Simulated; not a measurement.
# Bond angles in 85GeO₂–15Li₂O (mol %) glass

An 85GeO₂–15Li₂O (mol %) glass at 3.64 g/cm³. 78 atoms were held at 4000 K as a melt, then quenched to 300 K at 100 K/ps, with the pair potential of Pedone and co-workers (2006). After that the atoms were relaxed with PBE in the fixed cell.

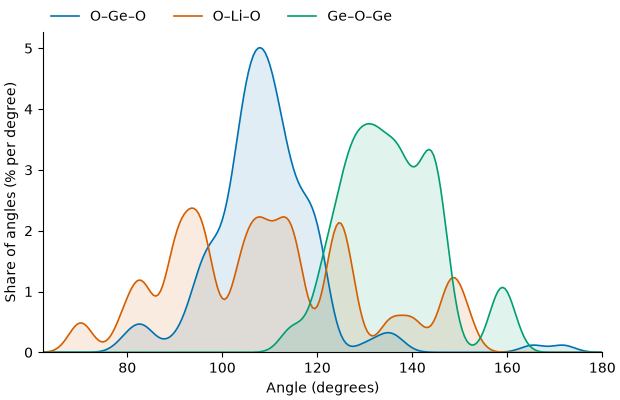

The O–Ge–O angles average 109.0° with a standard deviation of 12.0°; 20 of the 22 Ge atoms have four neighbours and 2 five, counted to 2.5 Å. The O–Li–O angles average 109.6° with a standard deviation of 20.3°; 5 of the 8 Li atoms have three neighbours and 3 four, counted to 2.4 Å. The Ge–O–Ge angles average 135.6° with a standard deviation of 10.2°. The curves are smoothed by 2.5°.

Unless a measurement is named, the values are calculated.

Cost of the run (relaxation of atoms, PBE, Li4Ge11O24, 78 atoms, k-mesh 1×1×1, cutoff 420 eV): 96 s of wall time on 4 threads of Arm Neoverse V2, shared host.
